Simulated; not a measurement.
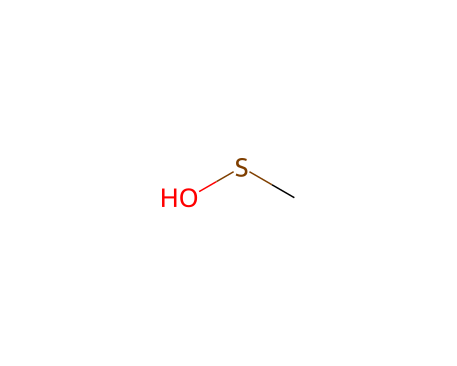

Structural formula above. Computed geometry: PBE0-D4/def2-TZVP optimisation. No frequency run is at hand to confirm it as a minimum.

What does the molecule look like in three dimensions?

Formula CH4OS. As SMILES it reads `CSO`. It has no ring. The point group is C1. Coordination: 1 C tetrahedral; 1 S bent; 1 O bent.

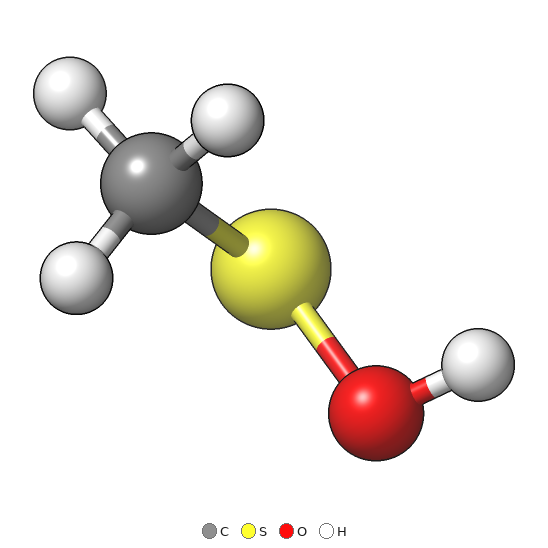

Run time: the PBE0-D4/def2-TZVP relaxation behind this (7 atoms in its input) took 11 s of wall time on 2 threads of Arm Neoverse V2. The host was shared, so the time is rough. The program was a development build.
